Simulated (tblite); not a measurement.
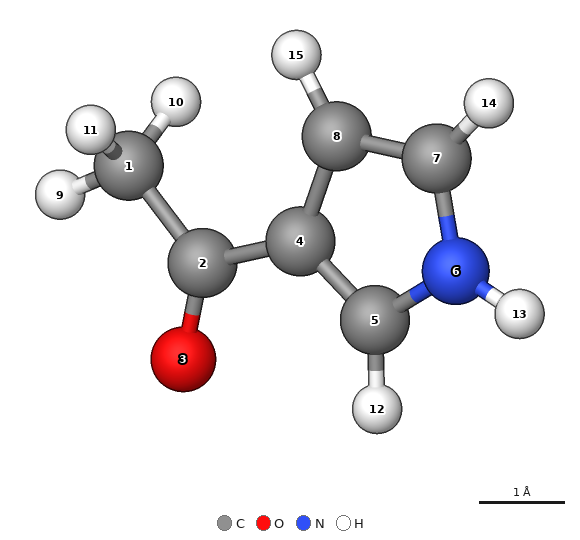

This is the input geometry for a relaxation of C₆H₇NO (charge +1, multiplicity 2). A ball-and-stick model, seen at a tilt.

Theory: GFN2-xTB geometry optimisation, gas phase (tblite).

```xyz
15

C    -2.3748    0.4432    0.0142
C    -1.3896   -0.6537    0.2277
O    -1.7369   -1.8105    0.4950
C     0.0483   -0.3134    0.1325
C     1.0742   -1.1791    0.3168
N     2.2787   -0.5333    0.1477
C     2.0933    0.7884   -0.1352
C     0.6687    0.9714   -0.1430
H    -3.3914    0.0422    0.1194
H    -2.2795    0.8511   -0.9895
H    -2.2496    1.2301    0.7609
H     1.0298   -2.2368    0.5401
H     3.1784   -0.9832    0.2433
H     2.8958    1.4883   -0.2993
H     0.1502    1.9032   -0.3375
```

**What does the optimiser find from here?**

Over 33 geometry steps the energy falls by 6.07 kcal/mol. The atom that moves furthest after the best rigid fit is H14 (0.11 Å). By element the largest moves are H 0.11 Å, C 0.09 Å, O 0.04 Å, N 0.03 Å. Among the contacts that change: C4–C5 1.355 → 1.413 Å, C4–C8 1.453 → 1.400 Å, C7–C8 1.436 → 1.394 Å, C2–O3 1.237 → 1.198 Å. Among the angles between lasting bonds that change: N6–C7–C8 105.0° → 108.7°, N6–C5–H12 121.3° → 123.8°, C2–C4–C5 125.4° → 123.0°. The run took 0.32 s on 1 thread of Arm Neoverse N1 (shared host).

The structure at the end:

```xyz
15

C    -2.3562    0.4538    0.0126
C    -1.3725   -0.6660    0.2385
O    -1.7067   -1.7894    0.4862
C     0.0458   -0.2862    0.1338
C     1.1035   -1.2046    0.3161
N     2.2567   -0.5428    0.1547
C     2.0067    0.7596   -0.1236
C     0.6269    0.9562   -0.1446
H    -3.3672    0.0653    0.1133
H    -2.2095    0.8648   -0.9849
H    -2.1809    1.2390    0.7463
H     1.0419   -2.2529    0.5451
H     3.1796   -0.9527    0.2288
H     2.7909    1.4747   -0.2901
H     0.1366    1.8891   -0.3391
```

The end point in the same view:

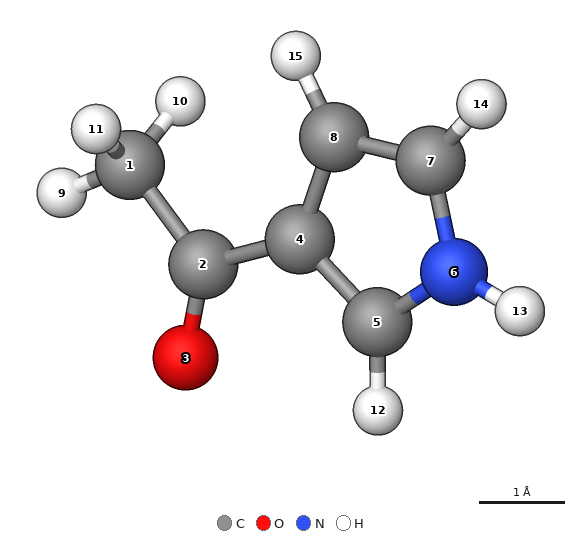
